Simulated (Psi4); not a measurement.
**BSiH$_{4}$F (charge −1): single-point calculation**

- system: BSiH$_{4}$F, charge −1, multiplicity 2
- method: DSD-PBEP86/6-311+G**, UKS (Psi4 1.11)

The geometry is that of the parent species in another charge or spin state. The geometry comes from this level: PBE0-D4/def2-TZVP.

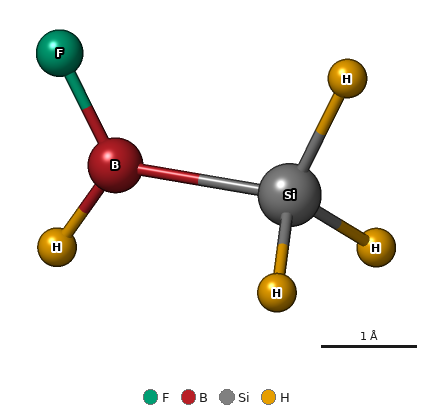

*The structure as given in the input (ball-and-stick view, seen at a tilt).*

Input file (input.inp):
```
memory 1600 mb

molecule {
  -1 2
  F     -1.379400    -1.601500     0.571800
  B     -0.186700    -1.168700     0.204000
  Si     0.146300     0.805600    -0.161100
  H      0.673400    -2.004900     0.107300
  H      0.733100     0.954500    -1.522300
  H      1.152900     1.303800     0.818800
  H     -1.078400     1.642900    -0.064200
  symmetry c1
  no_reorient
  no_com
}

set basis 6-311+G**
set reference uks
set puream true
set e_convergence 1e-09
set d_convergence 1e-08
set scf_type pk
set dft_radial_points 99
set dft_spherical_points 590
set num_frozen_docc 7
set maxiter 200

result, w = energy("dsd-pbep86", return_wfn=True)
print_variables()
```

Command:
```bash
psi4 input.inp input.out -n 1
```

Log:
```
Psi4 1.11 release

   => Loading Basis Set <=

    Name: 6-311+G**
    Role: ORBITAL
    Keyword: BASIS

         ---------------------------------------------------------
                                   SCF
                              UKS Reference
                        1 Threads,   1525 MiB Core
         ---------------------------------------------------------

  ==> Geometry <==

    Molecular point group: c1
    Full point group: C1

    Geometry (in Angstrom), charge = -1, multiplicity = 2:

       Center              X                  Y                   Z               Mass
    ------------   -----------------  -----------------  -----------------  -----------------
         F           -1.379400000000    -1.601500000000     0.571800000000    18.998403162730
         B           -0.186700000000    -1.168700000000     0.204000000000    11.009305360000
         SI           0.146300000000     0.805600000000    -0.161100000000    27.976926534650
         H            0.673400000000    -2.004900000000     0.107300000000     1.007825032230
         H            0.733100000000     0.954500000000    -1.522300000000     1.007825032230
         H            1.152900000000     1.303800000000     0.818800000000     1.007825032230
         H           -1.078400000000     1.642900000000    -0.064200000000     1.007825032230

  Running in c1 symmetry.

  Rotational constants: A =      1.05997  B =      0.13028  C =      0.12087 [cm^-1]
  Rotational constants: A =  31777.13129  B =   3905.55978  C =   3623.47779 [MHz]
  Nuclear repulsion =   88.522540681025205

  Charge       = -1
  Multiplicity = 2
  Electrons    = 33
  Nalpha       = 17
  Nbeta        = 16

  ==> Algorithm <==

  SCF Algorithm Type is PK.
  DIIS enabled.
  MOM disabled.
  Fractional occupation disabled.
  Guess Type is SAD.
  Energy threshold   = 1.00e-09
  Density threshold  = 1.00e-08
  Integral threshold = 1.00e-12

  ==> Primary Basis <==

  Basis Set: 6-311+G**
    Blend: 6-311+G**
    Number of shells: 50
    Number of basis functions: 98
    Number of Cartesian functions: 101
    Spherical Harmonics?: true
    Max angular momentum: 2

  ==> DFT Potential <==

   => LibXC <=

    Version 7.1.2

   => Composite Functional: DSD-PBEP86 <=

    DSD-PBEP86 SCS Double Hybrid XC Functional (not dispersion corrected)

    Deriv               =              1
    GGA                 =           TRUE
    Meta                =          FALSE

    Exchange Hybrid     =           TRUE
    MP2 Hybrid          =           TRUE

   => Exchange Functionals <=

    0.2800     XC_GGA_X_PBE

   => Exact (HF) Exchange <=

    0.7200               HF

   => Correlation Functionals <=

    0.4400     XC_GGA_C_P86

   => MP2 Correlation <=

    MP2 SCS Hybrid      =           TRUE
    MP2 OS Alpha        =       0.510000
    MP2 SS Alpha        =       0.360000

   => LibXC Density Thresholds  <==

    XC_GGA_C_P86:  1.00E-15
    XC_GGA_X_PBE:  1.00E-15

   => Molecular Quadrature <=

    Radial Scheme          =       TREUTLER
    Pruning Scheme         =           NONE
    Nuclear Scheme         =       TREUTLER

    Blocking Scheme        =         OCTREE
    BS radius alpha        =              1
    Pruning alpha          =              1
    Radial Points          =             99
    Spherical Points       =            590
    Total Points           =         394213
    Total Blocks           =           2812
    Max Points             =            256
    Max Functions          =             93
    Weights Tolerance      =       1.00E-15

  ==> Integral Setup <==

  Using in-core PK algorithm.
   Calculation information:
      Number of atoms:                   7
      Number of AO shells:              50
      Number of primitives:             87
      Number of atomic orbitals:       101
      Number of basis functions:        98

      Integral cutoff                 1.00e-12
      Number of threads:                 1

  Performing in-core PK
  Using 23537052 doubles for integral storage.
  We computed 726933 shell quartets total.
  Whereas there are 813450 unique shell quartets.

  ==> DiskJK: Disk-Based J/K Matrices <==

    J tasked:                  Yes
    K tasked:                  Yes
    wK tasked:                  No
    Memory [MiB]:              703
    Schwarz Cutoff:          1E-12

  Cached 50.0% of DFT collocation blocks in 0.423 [GiB].

  Minimum eigenvalue in the overlap matrix is 5.8711554310E-04.
  Reciprocal condition number of the overlap matrix is 8.5099316147E-05.
    Using symmetric orthogonalization.

  ==> Pre-Iterations <==

  SCF Guess: Superposition of Atomic Densities via on-the-fly atomic UHF (no occupation information).

   -------------------------
    Irrep   Nso     Nmo
   -------------------------
     A         98      98
   -------------------------
    Total      98      98
   -------------------------

  ==> Iterations <==

                        Total Energy        Delta E     RMS |[F,P]|

   @UKS iter SAD:  -415.07329606635034   -4.15073e+02   0.00000e+00
   @UKS iter   1:  -415.77512533610076   -7.01829e-01   4.91756e-03 DIIS/ADIIS
   @UKS iter   2:  -415.85813584880145   -8.30105e-02   3.54145e-03 DIIS/ADIIS
   @UKS iter   3:  -415.90359720190486   -4.54614e-02   5.03018e-04 DIIS/ADIIS
   @UKS iter   4:  -415.90477554864037   -1.17835e-03   1.67118e-04 DIIS/ADIIS
   @UKS iter   5:  -415.90508967035481   -3.14122e-04   5.01122e-05 DIIS
   @UKS iter   6:  -415.90514791597678   -5.82456e-05   2.25940e-05 DIIS
   @UKS iter   7:  -415.90517655883696   -2.86429e-05   1.40524e-05 DIIS
   @UKS iter   8:  -415.90518750416749   -1.09453e-05   6.16135e-06 DIIS
   @UKS iter   9:  -415.90519023172675   -2.72756e-06   1.98911e-06 DIIS
   @UKS iter  10:  -415.90519042118132   -1.89455e-07   5.29123e-07 DIIS
   @UKS iter  11:  -415.90519043025938   -9.07806e-09   1.63780e-07 DIIS
   @UKS iter  12:  -415.90519043127472   -1.01534e-09   5.79285e-08 DIIS
   @UKS iter  13:  -415.90519043147680   -2.02078e-10   2.62495e-08 DIIS
   @UKS iter  14:  -415.90519043153978   -6.29825e-11   1.45200e-08 DIIS
   @UKS iter  15:  -415.90519043156411   -2.43290e-11   7.99152e-09 DIIS
  Energy and wave function converged.

  ==> Post-Iterations <==

   Electrons on quadrature grid:
      Nalpha   =   17.0000013237 ; deviation = 1.324e-06
      Nbeta    =   15.9999999968 ; deviation = -3.235e-09
      Ntotal   =   33.0000013205 ; deviation = 1.320e-06

   @Spin Contamination Metric:   6.499055982E-03
   @S^2 Expected:                7.500000000E-01
   @S^2 Observed:                7.564990560E-01
   @S   Expected:                5.000000000E-01
   @S   Observed:                5.000000000E-01

    Orbital Energies [Eh]
    ---------------------

    Alpha Occupied:

       1A    -67.638177     2A    -25.509333     3A     -7.102981
       4A     -5.629906     5A     -3.821642     6A     -3.821170
       7A     -3.819503     8A     -1.260876     9A     -0.508420
      10A     -0.466217    11A     -0.400383    12A     -0.399821
      13A     -0.311648    14A     -0.263229    15A     -0.262899
      16A     -0.153470    17A      0.027613

    Alpha Virtual:

      18A      0.160496    19A      0.184527    20A      0.188038
      21A      0.191110    22A      0.207066    23A      0.215124
      24A      0.220700    25A      0.260591    26A      0.286059
      27A      0.299385    28A      0.326343    29A      0.383476
      30A      0.411721    31A      0.442966    32A      0.478158
      33A      0.488529    34A      0.497578    35A      0.502724
      36A      0.518077    37A      0.580382    38A      0.617785
      39A      0.629449    40A      0.647347    41A      0.668919
      42A      0.680215    43A      0.712870    44A      0.737954
      45A      0.833952    46A      0.860964    47A      0.866500
      48A      0.913850    49A      0.979788    50A      1.127369
      51A      1.150285    52A      1.199603    53A      1.243336
      54A      1.335150    55A      1.453197    56A      1.524491
      57A      1.549252    58A      1.552778    59A      1.607806
      60A      1.612867    61A      1.662377    62A      1.702724
      63A      1.722406    64A      1.746443    65A      1.780821
      66A      1.856426    67A      1.948976    68A      1.951468
      69A      1.984565    70A      2.055974    71A      2.206964
      72A      2.246979    73A      2.276525    74A      2.340399
      75A      2.444992    76A      2.477530    77A      2.477925
      78A      2.707968    79A      2.953549    80A      2.986184
      81A      3.023061    82A      3.042971    83A      3.110425
      84A      4.285069    85A      4.319441    86A      4.481432
      87A      4.573119    88A      4.952329    89A      6.143805
      90A      6.912656    91A      6.941993    92A      7.074468
      93A     12.201168    94A     12.204930    95A     12.211777
      96A     15.295073    97A     68.294125    98A    143.119122

    Beta Occupied:

       1A    -67.638706     2A    -25.505252     3A     -7.096104
       4A     -5.630615     5A     -3.822085     6A     -3.821503
       7A     -3.820681     8A     -1.251418     9A     -0.495048
      10A     -0.462980    11A     -0.395248    12A     -0.366761
      13A     -0.293386    14A     -0.258421    15A     -0.252523
      16A     -0.144143

    Beta Virtual:

      17A      0.161393    18A      0.188584    19A      0.188845
      20A      0.190276    21A      0.204922    22A      0.208561
      23A      0.221421    24A      0.263771    25A      0.271642
      26A      0.287601    27A      0.329798    28A      0.341330
      29A      0.391448    30A      0.415995    31A      0.454211
      32A      0.481214    33A      0.491666    34A      0.499530
      35A      0.510782    36A      0.518971    37A      0.591206
      38A      0.620161    39A      0.639614    40A      0.650303
      41A      0.690875    42A      0.719807    43A      0.723583
      44A      0.746686    45A      0.839922    46A      0.873032
      47A      0.873690    48A      0.929602    49A      0.981432
      50A      1.134223    51A      1.164380    52A      1.200527
      53A      1.266886    54A      1.366890    55A      1.467549
      56A      1.530705    57A      1.551794    58A      1.555122
      59A      1.609437    60A      1.615675    61A      1.670648
      62A      1.712878    63A      1.726412    64A      1.748399
      65A      1.788458    66A      1.859942    67A      1.951805
      68A      1.954197    69A      1.988311    70A      2.065662
      71A      2.207474    72A      2.249702    73A      2.309431
      74A      2.343504    75A      2.449369    76A      2.479658
      77A      2.482494    78A      2.716427    79A      2.959239
      80A      2.990954    81A      3.024461    82A      3.044892
      83A      3.113429    84A      4.294575    85A      4.329659
      86A      4.492135    87A      4.574822    88A      4.957006
      89A      6.143418    90A      6.925966    91A      6.944425
      92A      7.076983    93A     12.200963    94A     12.204252
      95A     12.211451    96A     15.301234    97A     68.296709
      98A    143.118657

    Final Occupation by Irrep:
              A
    DOCC [    16 ]
    SOCC [     1 ]
    NA   [    17 ]
    NB   [    16 ]

  @UKS Final Energy:  -415.90519043156411

   => Energetics <=

    Nuclear Repulsion Energy =             88.5225406810252053
    One-Electron Energy =                -758.7429340002947811
    Two-Electron Energy =                 264.8750003328102025
    DFT Exchange-Correlation Energy =     -10.5597974451047563
    Empirical Dispersion Energy =           0.0000000000000000
    VV10 Nonlocal Energy =                  0.0000000000000000
    Total Energy =                       -415.9051904315641082

  UHF NO Occupations:
  HONO-2 :   15  A 1.9996661
  HONO-1 :   16  A 1.9975881
  HONO-0 :   17  A 1.0000000
  LUNO+0 :   18  A 0.0024119
  LUNO+1 :   19  A 0.0003339
  LUNO+2 :   20  A 0.0002659
  LUNO+3 :   21  A 0.0001436

Computation Completed

Properties will be evaluated at   0.000000,   0.000000,   0.000000 [a0]

Properties computed using the SCF density matrix

 Multipole Moments:

 ------------------------------------------------------------------------------------
     Multipole            Electronic (a.u.)      Nuclear  (a.u.)        Total (a.u.)
 ------------------------------------------------------------------------------------

 L = 1.  Multiply by 2.5417464519 to convert [e a0] to [Debye]
 Dipole X            :         18.8524735          -18.5550319            0.2974416
 Dipole Y            :         14.7758983          -13.3836073            1.3922910
 Dipole Z            :         -6.3593961            6.1423658           -0.2170303
 Magnitude           :                                                    1.4401555

 ------------------------------------------------------------------------------------

	total time  =         22 seconds =       0.37 minutes

   => Loading Basis Set <=

    Name: (6-311+G** AUX)
    Role: RIFIT
    Keyword: DF_BASIS_MP2

	 --------------------------------------------------------
	                          DF-MP2
	      2nd-Order Density-Fitted Moller-Plesset Theory
	              UMP2 Wavefunction,   1 Threads

	 --------------------------------------------------------

	 --------------------------------------------------------
	                 NBF =    98, NAUX =   479
	 --------------------------------------------------------
	   CLASS    FOCC     OCC    AOCC    AVIR     VIR    FVIR
	   ALPHA       7      17      10      81      81       0
	    BETA       7      16       9      82      82       0
	 --------------------------------------------------------

	-----------------------------------------------------------
	 ==================> DF-MP2 Energies <====================
	-----------------------------------------------------------
	 Reference Energy          =    -415.9051904315641082 [Eh]
	 Singles Energy            =      -0.0000000000000000 [Eh]
	 Same-Spin Energy          =      -0.1072902558884066 [Eh]
	 Opposite-Spin Energy      =      -0.3571081381198302 [Eh]
	 Correlation Energy        =      -0.4643983940082368 [Eh]
	 Total Energy              =    -416.3695888255723503 [Eh]
	-----------------------------------------------------------
	 ================> DF-SCS-MP2 Energies <==================
	-----------------------------------------------------------
	 SCS Same-Spin Scale       =       0.3600000000000000 [-]
	 SCS Opposite-Spin Scale   =       0.5100000000000000 [-]
	 SCS Same-Spin Energy      =      -0.0386244921198264 [Eh]
	 SCS Opposite-Spin Energy  =      -0.1821251504411134 [Eh]
	 SCS Correlation Energy    =      -0.4642931843732651 [Eh]
	 SCS Total Energy          =    -416.3694836159373835 [Eh]
	-----------------------------------------------------------

    DSD-PBEP86 Energy Summary
    -------------------------
    DFT Reference Energy                  =  -415.9051904315641082
    Scaled MP2 Correlation                =    -0.2207496425609398
    @Final double-hybrid DFT total energy =  -416.1259400741250261

	total time  =          0 seconds =       0.00 minutes

  Variable Map:
  ----------------------------------------------------------------------------
  "CURRENT ENERGY"                             =>    -416.125940074125
  "CURRENT REFERENCE ENERGY"                   =>    -415.905190431564
  "DD SOLVATION ENERGY"                        =>       0.000000000000
  "DFT FUNCTIONAL TOTAL ENERGY"                =>    -415.905190431564
  "DFT TOTAL ENERGY"                           =>    -416.125940074125
  "DFT VV10 ENERGY"                            =>       0.000000000000
  "DFT XC ENERGY"                              =>     -10.559797445105
  "DOUBLE-HYBRID CORRECTION ENERGY"            =>      -0.220749642561
  "DSD-PBEP86 DOUBLE-HYBRID CORRECTION ENERGY" =>      -0.220749642561
  "DSD-PBEP86 TOTAL ENERGY"                    =>    -416.125940074125
  "GRID ELECTRONS ALPHA"                       =>      17.000001323732
  "GRID ELECTRONS BETA"                        =>      15.999999996765
  "GRID ELECTRONS TOTAL"                       =>      33.000001320497
  "NUCLEAR REPULSION ENERGY"                   =>      88.522540681025
  "ONE-ELECTRON ENERGY"                        =>    -758.742934000295
  "PCM POLARIZATION ENERGY"                    =>       0.000000000000
  "PE ENERGY"                                  =>       0.000000000000
  "SCF ITERATION ENERGY"                       =>    -415.905190431564
  "SCF ITERATIONS"                             =>      15.000000000000
  "SCF TOTAL ENERGY"                           =>    -415.905190431564
  "TWO-ELECTRON ENERGY"                        =>     264.875000332810
  "XC GRID RADIAL POINTS"                      =>      99.000000000000
  "XC GRID SPHERICAL POINTS"                   =>     590.000000000000
  "XC GRID TOTAL POINTS"                       =>  394213.000000000000

  Array Variable Map:
  ----------------------------------------------------------------------------
  "CURRENT DIPOLE"                             =>       0.297441648513 ... -0.217030257212 1 by 3
  "SCF DIPOLE"                                 =>       0.297441648513 ... -0.217030257212 1 by 3
  "SCF TOTAL ENERGIES"                         =>    -415.073296066350 ... -415.905190431564 1 by 16

    Psi4 run time: 0:00:22.26
```

Key numbers:

```tsv
quantity	value
outcome	converged
total energy	−416.125940 hartree
SCF energy	−415.905190 hartree
basis functions	98
⟨S²⟩	0.756
hardware	1 thread of Intel Xeon (Sapphire Rapids), 16 GiB of memory available, shared host
wall time	23 s
peak memory	0.84 GiB
```

Remarks:

The record of the run, not the program, notes: unbound anion.
